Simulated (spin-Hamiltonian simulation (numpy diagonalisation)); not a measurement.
# A muon bound to an electron: polarisation and precession

Computed from the exact levels of a muon and an electron spin that couple to one another. The muon's hyperfine coupling is 137 MHz along its axis and −64.2 MHz across it; the field makes 0° with the axis. In the right-hand plot larger points have a larger amplitude, and those under 0.02 are left out.

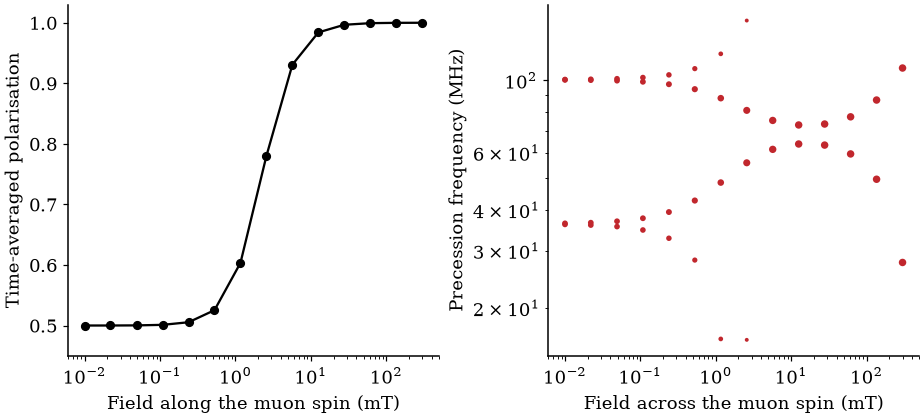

At the lowest field the muon keeps 50 % of its polarisation on average; at 300 mT along its spin it keeps 100 %. The field decouples it from the electron. At 300 mT across the spin two frequencies remain, 27.596 and 109.16 MHz. Their sum, 136.8 MHz, is the coupling for this field direction, √(A∥² cos²θ + A⊥² sin²θ).
